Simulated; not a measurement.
# Cu: one candidate structure, part 2 of 3

Where does Cu go from the start given, trigonal selenium type (P3_121, No. 152)?

DFT PBE, scalar-relativistic, plane waves, PAW.

## (3) Coarse relaxation

Input file input.yaml:

```yaml
crystal:
  lattice:
    - [3.2911649418, 0.0, 0.0]
    - [-1.6455824709, 2.8502324477, 0.0]
    - [0.0, 0.0, 3.7339367978]
  atoms:
    - { symbol: Cu, position: [0.2254, 0.0, 0.3333333333] }
    - { symbol: Cu, position: [0.0, 0.2254, 0.6666666667] }
    - { symbol: Cu, position: [0.7746, 0.7746, 0.0] }
basis:
  ecutwfc: 420
kpoints:
  mp_grid: { grid: [6, 6, 6] }
hamiltonian:
  xc: pbe
scf:
  occupations: { method: gaussian, width: 0.1 }
  lower_state_search: "off"
output:
  forces: true
  stress: true
  eigenvalues: true
relax:
  adjacent_minimum: "off"
  f_tol: 0.04
  max_steps: 70
  cell: { stress_tol: 0.4 }
```

Standard output:

```text
Warning: RAYON_NUM_THREADS=1 ignored (pool sized by the plan → 1); use --threads N
Engine: dft, x86_64-unknown-linux-gnu
Pseudopotentials: kind: paw
Pseudopotential: Cu, paw, valence charge 19, recommended cutoff 420 eV (normal), Cu.paw
Functional definition: PBE
  parameter kappa = 0.804
  parameter beta = 0.06672455060314922
  exchange = pbe_x(kappa = kappa, mu = beta*pi^2/3)
  correlation = pbe_c(beta = beta)
Crystal: 3 atoms, lattice volume = 35.027 Å³
Basis set: ecut = 420 eV, 709 PW (Γ), exchange–correlation on 48×48×50 points (8 copies of the dense FFT grid, shifted against one another)
Bands: 35, of which v1, the nominal top of the filled ones, is band 29 counted from 1 (28 counted from 0)
Symmetry: 6 space group operations
Space group: P3121 (ITA 152), of the structure as read, at distance tolerance 3.3e-5 Å
k-points: 34 of 216 (time reversal used)
Non-local potential: Cu, projectors of the file, l = 0: 3, l = 1: 2, l = 2: 3, l = 3: 1
PAW form: soft (Blöchl's): semilocal exchange-correlation on the pseudo side does not see the compensation charge
PAW one-centre angular grid: Cu, 590 points (default); XC on 64 Gauss nodes
Initial density: superposition of atomic densities (neutral atoms: chi_scale 0, normalization atom), corrected by the library's trained network
Initial wavefunctions: pseudopotential atomic-orbital guess
Functional: x = pbe(κ = 0.804, μ = 0.2195149727645171), c = pbe(β = 0.06672455060314922)
SCF iter   1: F=—  HF=-19867.413805 eV  |F-HF|=—  |Δ(HF+E_count)|=         —  Δρ=9.64e-3  dr2=1.45e-2  ethr=1.77e-3  ⟨swp⟩=5.8  Hψ=4266  notcnv=0
preconditioner: auto → Kerker (q_TF=auto, 2.959 Å⁻¹)  [metal: Δε(μ)=0.013 eV  Ē_g=11.520 eV  σ=0.100 eV  W_gap=0.07  n_scr=20 (ndim 8)  ℏωp=36.0 eV  f_vac=0.000  D(μ)=2.36/eV (n_scr^D=22)]
SCF iter   2: F=—  HF=-19867.414713 eV  |F-HF|=—  |Δ(HF+E_count)|=   9.08e-4  Δρ=3.38e-3  dr2=2.45e-3  ethr=2.54e-5  ⟨swp⟩=2.4  Hψ=2295  notcnv=0  defer=32
SCF iter   3: F=—  HF=-19867.413698 eV  |F-HF|=—  |Δ(HF+E_count)|=   1.02e-3  Δρ=2.72e-3  dr2=1.20e-3  ethr=4.31e-6  ⟨swp⟩=2.0  Hψ=2002  notcnv=0  defer=32
SCF iter   4: F=—  HF=-19867.413699 eV  |F-HF|=—  |Δ(HF+E_count)|=   9.66e-7  Δρ=9.67e-4  dr2=1.68e-4  ethr=2.10e-6  ⟨swp⟩=2.1  Hψ=1641  notcnv=0  defer=32
SCF iter   5: F=—  HF=-19867.413693 eV  |F-HF|=—  |Δ(HF+E_count)|=   5.18e-6  Δρ=2.00e-4  dr2=1.20e-5  ethr=2.95e-7  ⟨swp⟩=2.1  Hψ=1419  notcnv=0  defer=32
SCF iter   6: F=—  HF=-19867.413710 eV  |F-HF|=—  |Δ(HF+E_count)|=   1.69e-5  Δρ=4.19e-5  dr2=6.32e-7  ethr=2.10e-8  ⟨swp⟩=2.3  Hψ=1716  notcnv=0  defer=32
SCF iter   7: F=-19867.413710 eV  HF=-19867.413710 eV  |F-HF|=1.41e-8  |Δ(HF+E_count)|=   8.05e-8  Δρ=2.18e-5  dr2=7.92e-8  ethr=1.75e-10  ⟨swp⟩=9.0  Hψ=6146  notcnv=0
SCF 1 converged in 7 iterations: F = -19867.413710 eV  dr2 = 7.92e-8
relax step   1: F+E_penalty+E_count = -19867.41371041 eV  Δ(F+E_penalty+E_count) = +0.000e0 eV  max|allowed force component| = 1.511e1 eV/Å  Δτ_max = 0.0000 Å  P = +94.225 GPa  Ω = 35.027 Å³  (7 SCF iters, dr2 threshold 1.00e-7 eV, accepted)
Crystal: 3 atoms, lattice volume = 38.606 Å³
Basis set: ecut = 420 eV, 757 PW (Γ), exchange–correlation on 48×48×50 points (8 copies of the dense FFT grid, shifted against one another)
Initial density: handed on by an earlier stage of this run
Initial wavefunctions: those handed on with the density
iter 1 solved again at ethr=1.94e-4 eV; its pass at ethr=3.10e-3 eV (dr2=1.10e-1 eV) is discarded
SCF iter   1: F=—  HF=-19872.542586 eV  |F-HF|=—  |Δ(HF+E_count)|=         —  Δρ=2.31e-2  dr2=1.11e-1  ethr=1.94e-4  ⟨swp⟩=1.3  Hψ=6619  notcnv=0
preconditioner: auto → Resta (q_TF=auto, 2.911 Å⁻¹)  ε∞=11.7  [insulator: Δε(μ)=0.122 eV  Ē_g=10.471 eV  σ=0.100 eV  W_gap=0.61  n_scr=20 (ndim 8)  ℏωp=34.3 eV  f_vac=0.000  D(μ)=1.28/eV (n_scr^D=8)  ε∞_Penn≈11.7]
SCF iter   2: F=—  HF=-19872.520127 eV  |F-HF|=—  |Δ(HF+E_count)|=   2.25e-2  Δρ=1.25e-2  dr2=3.80e-2  ethr=1.94e-4  ⟨swp⟩=2.0  Hψ=1938  notcnv=0
SCF iter   3: F=—  HF=-19872.518607 eV  |F-HF|=—  |Δ(HF+E_count)|=   1.52e-3  Δρ=6.59e-3  dr2=7.12e-3  ethr=6.67e-5  ⟨swp⟩=2.0  Hψ=2123  notcnv=0
SCF iter   4: F=—  HF=-19872.517386 eV  |F-HF|=—  |Δ(HF+E_count)|=   1.22e-3  Δρ=9.49e-4  dr2=2.84e-4  ethr=1.25e-5  ⟨swp⟩=2.0  Hψ=1838  notcnv=0
SCF iter   5: F=—  HF=-19872.517348 eV  |F-HF|=—  |Δ(HF+E_count)|=   3.78e-5  Δρ=2.20e-4  dr2=2.17e-5  ethr=4.99e-7  ⟨swp⟩=2.0  Hψ=1723  notcnv=0
SCF iter   6: F=—  HF=-19872.517349 eV  |F-HF|=—  |Δ(HF+E_count)|=   3.33e-7  Δρ=7.27e-5  dr2=2.21e-6  ethr=3.80e-8  ⟨swp⟩=2.1  Hψ=2025  notcnv=0
SCF iter   7: F=—  HF=-19872.517349 eV  |F-HF|=—  |Δ(HF+E_count)|=   6.95e-8  Δρ=1.68e-5  dr2=5.20e-8  ethr=5.26e-10  ⟨swp⟩=6.6  Hψ=5260  notcnv=0
SCF iter   8: F=-19872.517349 eV  HF=-19872.517349 eV  |F-HF|=6.73e-10  |Δ(HF+E_count)|=   6.10e-8  Δρ=4.66e-6  dr2=5.84e-9  ethr=9.13e-11  ⟨swp⟩=3.1  Hψ=3272  notcnv=0
SCF 2 converged in 8 iterations: F = -19872.517349 eV  dr2 = 5.84e-9
relax step   2: F+E_penalty+E_count = -19872.51734867 eV  Δ(F+E_penalty+E_count) = -5.104e0 eV  max|allowed force component| = 5.234e0 eV/Å  Δτ_max = 0.1297 Å  P = +26.880 GPa  Ω = 38.606 Å³  energy of the carried Pulay correction = -4.121e-3 eV  (8 SCF iters, dr2 threshold 3.00e-7 eV, accepted)
Crystal: 3 atoms, lattice volume = 40.142 Å³
Basis set: ecut = 420 eV, 787 PW (Γ), exchange–correlation on 48×48×50 points (8 copies of the dense FFT grid, shifted against one another)
iter 1 solved again at ethr=1.21e-4 eV; its pass at ethr=3.10e-3 eV (dr2=6.90e-2 eV) is discarded
SCF iter   1: F=—  HF=-19873.815476 eV  |F-HF|=—  |Δ(HF+E_count)|=         —  Δρ=1.87e-2  dr2=6.98e-2  ethr=1.21e-4  ⟨swp⟩=1.1  Hψ=6622  notcnv=0
preconditioner: auto → Resta (q_TF=auto, 2.892 Å⁻¹)  ε∞=12.3  [insulator: Δε(μ)=0.134 eV  Ē_g=9.997 eV  σ=0.100 eV  W_gap=0.58  n_scr=20 (ndim 8)  ℏωp=33.7 eV  f_vac=0.000  D(μ)=1.20/eV (n_scr^D=8)  ε∞_Penn≈12.3]
SCF iter   2: F=—  HF=-19873.794747 eV  |F-HF|=—  |Δ(HF+E_count)|=   2.07e-2  Δρ=1.05e-2  dr2=2.27e-2  ethr=1.21e-4  ⟨swp⟩=2.0  Hψ=1393  notcnv=0
SCF iter   3: F=—  HF=-19873.787599 eV  |F-HF|=—  |Δ(HF+E_count)|=   7.15e-3  Δρ=2.00e-3  dr2=8.18e-4  ethr=3.98e-5  ⟨swp⟩=2.0  Hψ=2274  notcnv=0
SCF iter   4: F=—  HF=-19873.787431 eV  |F-HF|=—  |Δ(HF+E_count)|=   1.68e-4  Δρ=5.63e-4  dr2=1.05e-4  ethr=1.44e-6  ⟨swp⟩=2.3  Hψ=2087  notcnv=0
SCF iter   5: F=—  HF=-19873.787424 eV  |F-HF|=—  |Δ(HF+E_count)|=   7.05e-6  Δρ=1.97e-4  dr2=1.66e-5  ethr=1.84e-7  ⟨swp⟩=2.6  Hψ=2058  notcnv=0
SCF iter   6: F=—  HF=-19873.787424 eV  |F-HF|=—  |Δ(HF+E_count)|=   5.63e-7  Δρ=4.80e-5  dr2=8.81e-7  ethr=2.91e-8  ⟨swp⟩=2.8  Hψ=1844  notcnv=0
SCF iter   7: F=-19873.787424 eV  HF=-19873.787424 eV  |F-HF|=8.84e-10  |Δ(HF+E_count)|=   3.92e-8  Δρ=1.20e-5  dr2=4.88e-8  ethr=5.26e-10  ⟨swp⟩=5.1  Hψ=5121  notcnv=0
SCF 3 converged in 7 iterations: F = -19873.787424 eV  dr2 = 4.88e-8
relax step   3: F+E_penalty+E_count = -19873.78742368 eV  Δ(F+E_penalty+E_count) = -1.270e0 eV  max|allowed force component| = 2.174e0 eV/Å  Δτ_max = 0.0989 Å  P = +8.002 GPa  Ω = 40.142 Å³  energy of the carried Pulay correction = -5.770e-3 eV  (7 SCF iters, dr2 threshold 3.00e-7 eV, accepted)
[... from here on, the SCF cycles and remarks between the steps are left out ...]
relax step   4: F+E_penalty+E_count = -19874.24960284 eV  Δ(F+E_penalty+E_count) = -4.622e-1 eV  max|allowed force component| = 6.865e-1 eV/Å  Δτ_max = 0.0749 Å  P = +0.243 GPa  Ω = 40.535 Å³  energy of the carried Pulay correction = -6.181e-3 eV  (7 SCF iters, dr2 threshold 3.00e-7 eV, accepted)
relax step   5: F+E_penalty+E_count = -19874.42184009 eV  Δ(F+E_penalty+E_count) = -1.722e-1 eV  max|allowed force component| = 4.749e-2 eV/Å  Δτ_max = 0.0475 Å  P = -2.786 GPa  Ω = 40.188 Å³  energy of the carried Pulay correction = -5.817e-3 eV  (7 SCF iters, dr2 threshold 3.00e-7 eV, accepted)
relax step   6: F+E_penalty+E_count = -19874.57545282 eV  Δ(F+E_penalty+E_count) = -1.536e-1 eV  max|allowed force component| = 1.311e-1 eV/Å  Δτ_max = 0.0158 Å  P = -4.664 GPa  Ω = 39.330 Å³  energy of the carried Pulay correction = -4.906e-3 eV  (7 SCF iters, dr2 threshold 3.00e-7 eV, accepted)
relax step   7: F+E_penalty+E_count = -19874.77491246 eV  Δ(F+E_penalty+E_count) = -1.995e-1 eV  max|allowed force component| = 2.618e-1 eV/Å  Δτ_max = 0.0101 Å  P = -5.383 GPa  Ω = 38.034 Å³  energy of the carried Pulay correction = -3.489e-3 eV  (7 SCF iters, dr2 threshold 3.00e-7 eV, accepted)
relax step   8: F+E_penalty+E_count = -19874.90322803 eV  Δ(F+E_penalty+E_count) = -1.283e-1 eV  max|allowed force component| = 5.192e-1 eV/Å  Δτ_max = 0.0231 Å  P = -6.204 GPa  Ω = 36.791 Å³  energy of the carried Pulay correction = -2.083e-3 eV  (7 SCF iters, dr2 threshold 3.00e-7 eV, accepted)
relax step   9: F+E_penalty+E_count = -19875.00889258 eV  Δ(F+E_penalty+E_count) = -1.057e-1 eV  max|allowed force component| = 3.691e-1 eV/Å  Δτ_max = 0.0216 Å  P = +4.172 GPa  Ω = 33.992 Å³  energy of the carried Pulay correction = +1.270e-3 eV  (7 SCF iters, dr2 threshold 3.00e-7 eV, accepted)
relax step  10: F+E_penalty+E_count = -19875.03012374 eV  Δ(F+E_penalty+E_count) = -2.123e-2 eV  max|allowed force component| = 3.396e-2 eV/Å  Δτ_max = 0.0253 Å  P = +0.267 GPa  Ω = 34.229 Å³  energy of the carried Pulay correction = +9.757e-4 eV  (6 SCF iters, dr2 threshold 3.00e-7 eV, accepted)
relax step  11: F+E_penalty+E_count = -19875.03178911 eV  Δ(F+E_penalty+E_count) = -1.665e-3 eV  max|allowed force component| = 7.567e-4 eV/Å  Δτ_max = 0.0020 Å  P = +0.101 GPa  Ω = 34.391 Å³  energy of the carried Pulay correction = +7.756e-4 eV  (6 SCF iters, dr2 threshold 3.00e-7 eV, accepted)
relax step  12: F+E_penalty+E_count = -19875.21608746 eV  Δ(F+E_penalty+E_count) = -1.843e-1 eV  max|allowed force component| = 7.696e-4 eV/Å  Δτ_max = 0.0000 Å  P = +8.651 GPa  Ω = 34.391 Å³  stress off target by 1.29e1 GPa  SCF on the basis re-selected at this cell (its energy is not comparable with the rows above)  (6 SCF iters)
relax step  13: F+E_penalty+E_count = -19875.29202100 eV  Δ(F+E_penalty+E_count) = -7.593e-2 eV  max|allowed force component| = 1.809e-3 eV/Å  Δτ_max = 0.0002 Å  P = +3.701 GPa  Ω = 35.276 Å³  energy of the carried Pulay correction = -8.453e-4 eV  (6 SCF iters, dr2 threshold 3.00e-7 eV, accepted)
relax step  14: F+E_penalty+E_count = -19875.31976566 eV  Δ(F+E_penalty+E_count) = -2.774e-2 eV  max|allowed force component| = 6.301e-4 eV/Å  Δτ_max = 0.0001 Å  P = +0.106 GPa  Ω = 36.098 Å³  energy of the carried Pulay correction = -1.620e-3 eV  (6 SCF iters, dr2 threshold 3.00e-7 eV, accepted)
relax step  15: F+E_penalty+E_count = -19875.32360114 eV  Δ(F+E_penalty+E_count) = -3.835e-3 eV  max|allowed force component| = 5.466e-3 eV/Å  Δτ_max = 0.0004 Å  P = +0.078 GPa  Ω = 36.090 Å³  energy of the carried Pulay correction = -1.674e-3 eV  (6 SCF iters, dr2 threshold 3.00e-7 eV, accepted)
Basis set: ecut = 420 eV, 693 PW (Γ), exchange–correlation on 60×60×36 points (8 copies of the dense FFT grid, shifted against one another)
iter 1 solved again at ethr=4.64e-8 eV; its pass at ethr=3.10e-3 eV (dr2=2.65e-5 eV) is discarded
SCF iter   1: F=—  HF=-19875.321790 eV  |F-HF|=—  |Δ(HF+E_count)|=         —  Δρ=1.79e-3  dr2=2.61e-5  ethr=4.64e-8  ⟨swp⟩=3.0  Hψ=7285  notcnv=0
preconditioner: auto → none  [insulator: Δε(μ)=0.104 eV  Ē_g=10.734 eV  σ=0.100 eV  W_gap=0.54  n_scr=8 (ndim 8)  ℏωp=35.5 eV  f_vac=0.000  D(μ)=2.30/eV (n_scr^D=26)  ε∞_Penn≈11.9]
SCF iter   2: F=—  HF=-19875.324025 eV  |F-HF|=—  |Δ(HF+E_count)|=   2.24e-3  Δρ=8.99e-4  dr2=7.05e-6  ethr=4.58e-8  ⟨swp⟩=1.0  Hψ=1190  notcnv=0
SCF iter   3: F=—  HF=-19875.324752 eV  |F-HF|=—  |Δ(HF+E_count)|=   7.27e-4  Δρ=7.47e-5  dr2=1.05e-6  ethr=1.24e-8  ⟨swp⟩=2.1  Hψ=1562  notcnv=0
SCF iter   4: F=—  HF=-19875.324750 eV  |F-HF|=—  |Δ(HF+E_count)|=   1.49e-6  Δρ=1.16e-5  dr2=2.66e-8  ethr=1.84e-9  ⟨swp⟩=2.0  Hψ=1651  notcnv=0
iter 5 did not close the SCF: its close was put off for the readings that it lacked (scf_convergence_deferred on its scf_iter line)
SCF iter   5: F=-19875.324750 eV  HF=-19875.324750 eV  |F-HF|=2.34e-9  |Δ(HF+E_count)|=   1.13e-8  Δρ=1.67e-6  dr2=5.20e-11  ethr=4.67e-11  ⟨swp⟩=2.2  Hψ=1620  notcnv=0
SCF iter   6: F=-19875.324750 eV  HF=-19875.324750 eV  |F-HF|=7.28e-12  |Δ(HF+E_count)|=   2.37e-9  Δρ=1.36e-7  dr2=2.74e-12  ethr=1.00e-12  ⟨swp⟩=2.2  Hψ=3465  notcnv=0
SCF 16 converged in 6 iterations: F = -19875.324750 eV  dr2 = 2.74e-12
relax step  16: F+E_penalty+E_count = -19875.32475025 eV  Δ(F+E_penalty+E_count) = -1.149e-3 eV  max|allowed force component| = 5.464e-3 eV/Å  Δτ_max = 0.0000 Å  P = +0.085 GPa  Ω = 36.090 Å³  stress off target by 1.44e-1 GPa  SCF on the basis re-selected at this cell (its energy is not comparable with the rows above)  (6 SCF iters)
basis re-selected at this cell: Δ(F+E_penalty+E_count) = -1.149e-3 eV, ΔP = +0.007 GPa vs the last step (what re-selecting the basis moved, of the pressure what is left beyond the Pulay correction that the steps carried, after the strain that the cell walked since its last selection, with what the two solves' SCF thresholds leave and, on support functions, any second-order correction that the steps lacked; it is no measure of the basis error at this ecutwfc). The dense FFT grid was sized anew with the basis: this SCF ran on 30×30×18 points, the steps before it on 27×27×18, so part of this shift can come from that change (see relax.cell in the input reference). This SCF's stress stands 1.44e-1 GPa from its target on what of the cell is left free (relax.cell.stress_tol is 4.00e-1 GPa) and its largest allowed force component is 5.46e-3 eV/Å (relax.f_tol is 4.00e-2 eV/Å): within both
SCF converged after 6 iterations
Free energy (F): -19875.324750 eV
Harris-Foulkes:  -19875.324750 eV  (|F-HF|=7.28e-12)
Internal energy: -19875.313237 eV  (E = F + TS)
E sigma→0 (E₀):  -19875.318994 eV
Entropy (-TS):   -0.011513 eV (-3.838 meV/atom)
Fermi energy:    16.475936 eV
--- Per-component energies (eV) ---
  E_band       = -1097.821958
  E_kinetic    = 899.172903
  E_local      = -12251.464791  (includes V_loc(G=0)·N_el)
  E_nonlocal   = 1170.210976
  E_hartree    = 5393.536050
  E_xc         = -268.242286
  E_vxc        = -346.131610  (∫ρ·V_xc dr)
  E_paw        = -4989.269999  (= ΣΔE_a)
  E_vpaw       = -1356.682633  (= ΣTr[D̂ρ^β])
  E_aug_tail   = 0.000899  (compensation charges beyond the density's cutoff)
  E_ewald      = -9829.256990
  E_smearing   = -0.011513  (= −TS)
  E_closure    = 0.000000  (closes the sum)
  Σ components = -19875.324750   (vs F -19875.324750, Δ=0.00e0)
--- Forces (eV/Å), atoms counted from 1 ---
  atom   1  Cu    -0.00546363    -0.00000000     0.00000000
  atom   2  Cu     0.00273182    -0.00473164    -0.00000000
  atom   3  Cu     0.00273182     0.00473164    -0.00000000
  max |Σ_I F_I| component: 8.67e-19 eV/Å
--- Stress (GPa, compression-positive) ---
        0.143617      -0.000000      -0.000000
       -0.000000       0.143617       0.000000
        0.000000       0.000000      -0.031255
  P = ⅓ Tr σ = 0.0853 GPa (0.853 kbar)
--- Band table (eV; the first three rows and the last of 34) ---
  k-point 0: bands = ["-96.1647", "-96.1487", "-96.1487", "-53.5569", "-53.5566", "-53.5566", "-53.5564", "-53.4839", "-53.4839", "-53.4832", "-53.4832", "-53.4700", "7.1104", "12.4276", "12.4276", "12.8557", "12.8557", "12.8557", "12.8558", "13.3222", "13.3222", "13.3945", "14.3435", "14.3435", "14.4243", "14.4250", "14.4250", "14.4256", "21.0821", "21.0861", "21.0861", "21.0901", "22.7741", "22.7741", "32.5572"]
  k-point 1: bands = ["-96.1625", "-96.1499", "-96.1454", "-53.5632", "-53.5632", "-53.5432", "-53.5432", "-53.5016", "-53.4979", "-53.4882", "-53.4856", "-53.4856", "7.7967", "12.5144", "12.5246", "12.5247", "12.7851", "12.7851", "13.0998", "13.2248", "13.2248", "13.6930", "14.3092", "14.3092", "14.4562", "14.4562", "14.5646", "14.5646", "21.6209", "21.6209", "21.9153", "21.9154", "23.0407", "23.0937", "25.8344"]
  k-point 2: bands = ["-96.1574", "-96.1505", "-96.1416", "-53.5647", "-53.5647", "-53.5336", "-53.5287", "-53.5255", "-53.5251", "-53.5251", "-53.4934", "-53.4934", "9.6873", "12.0546", "12.0546", "12.6271", "12.6271", "12.7631", "12.9406", "12.9406", "14.2533", "14.3219", "14.3219", "14.4654", "14.4654", "14.5588", "14.7999", "14.7999", "20.1319", "23.1619", "23.1619", "23.8013", "24.0500", "24.0500", "24.5686"]
  k-point 33: bands = ["-96.1484", "-96.1484", "-96.1484", "-53.5718", "-53.5717", "-53.5717", "-53.5238", "-53.5238", "-53.5238", "-53.5030", "-53.5030", "-53.5030", "11.9359", "11.9369", "11.9369", "13.0893", "13.0893", "13.0911", "13.1516", "13.1523", "13.1523", "14.0257", "14.0271", "14.0271", "15.0114", "15.0114", "15.0115", "17.9599", "17.9624", "17.9624", "20.8757", "20.8757", "20.8758", "29.8849", "29.8849"]
--- Relaxed structure (14 steps of the walk, 14 accepted, 2 SCFs on fresh bases) ---
  F+E_penalty+E_count = -19875.32475025 eV   max|allowed force component| = 5.464e-3 eV/Å   (the final SCF, on the basis selected at the relaxed cell)
  cell:  # Å, volume = 36.0904 Å³
    - [4.068997544430641, -3.023762673151103e-32, -2.6881361706368005e-17]
    - [-2.0344987722153207, 3.5238552414134356, 1.3440680853184026e-17]
    - [-3.0497804705737136e-17, 5.059814242675747e-33, 2.5170175347057024]
  atoms:
    - { symbol: Cu, position: [0.33347102229354536, 8.62219124025454e-19, 0.3333333333333333] }
    - { symbol: Cu, position: [4.99677613019295e-18, 0.33347102229354536, 0.6666666666666666] }
    - { symbol: Cu, position: [0.6665289777064547, 0.6665289777064548, -4.343197093863065e-18] }
```

Wall time 37 s (1 thread of an x86-64 CPU, shared host); peak memory 0.42 GiB.

Relaxation path:

| step | energy from step 1 (eV/cell) | largest force component (eV/Å) | pressure (GPa) | volume (Å³) |
| --- | --- | --- | --- | --- |
| 1 | 0.0000 | 15.1061 | 94.22 | 35.03 |
| 2 | -5.1036 | 5.2341 | 26.88 | 38.61 |
| 3 | -6.3737 | 2.1745 | 8.00 | 40.14 |
| 4 | -6.8359 | 0.6865 | 0.24 | 40.54 |
| 5 | -7.0081 | 0.0475 | -2.79 | 40.19 |
| 6 | -7.1617 | 0.1311 | -4.66 | 39.33 |
| 7 | -7.3612 | 0.2618 | -5.38 | 38.03 |
| 8 | -7.4895 | 0.5192 | -6.20 | 36.79 |
| 9 | -7.5952 | 0.3691 | 4.17 | 33.99 |
| 10 | -7.6164 | 0.0340 | 0.27 | 34.23 |
| 11 | -7.6181 | 0.0008 | 0.10 | 34.39 |
| 12 | -7.8024 | 0.0008 | 8.65 | 34.39 |
| 13 | -7.8783 | 0.0018 | 3.70 | 35.28 |
| 14 | -7.9061 | 0.0006 | 0.11 | 36.10 |
| 15 | -7.9099 | 0.0055 | 0.08 | 36.09 |
| 16 | -7.9110 | 0.0055 | 0.09 | 36.09 |

Step 1 is the start. Steps 12, 16 each repeat the geometry before them on a plane-wave basis chosen anew, so the energy can jump there without any move.

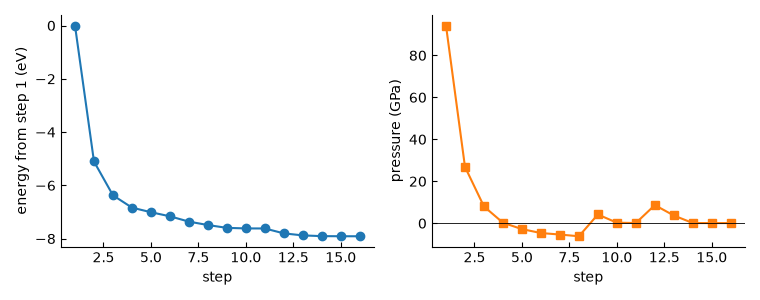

Energy and pressure along the relaxation.

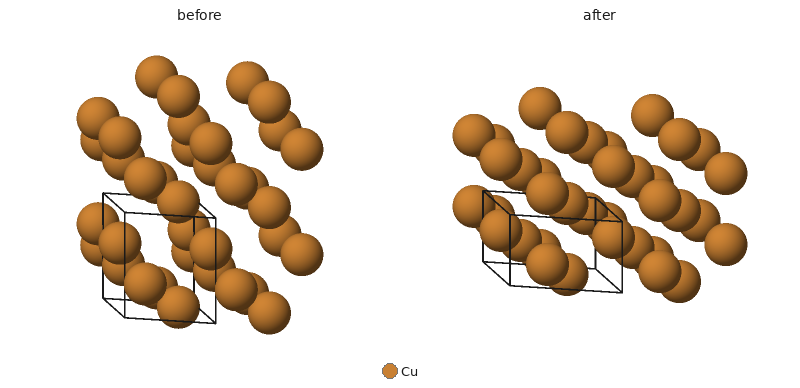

Before and after, at one scale.

|  | before | after | change |
| --- | --- | --- | --- |
| a (Å) | 3.291 | 4.069 | +23.6 % |
| b (Å) | 3.291 | 4.069 | +23.6 % |
| c (Å) | 3.734 | 2.517 | -32.6 % |
| volume (Å³/atom) | 11.68 | 12.03 | +3.0 % |
| shortest distance (Å) | 1.789 | 2.494 | +39.4 % |
| space group (0.01 Å) | P3_121 | R-3m | changed |

The run keeps the 6 symmetry operations of the start, so it could not have lowered the symmetry.

(Continued in part 3 of 3.)
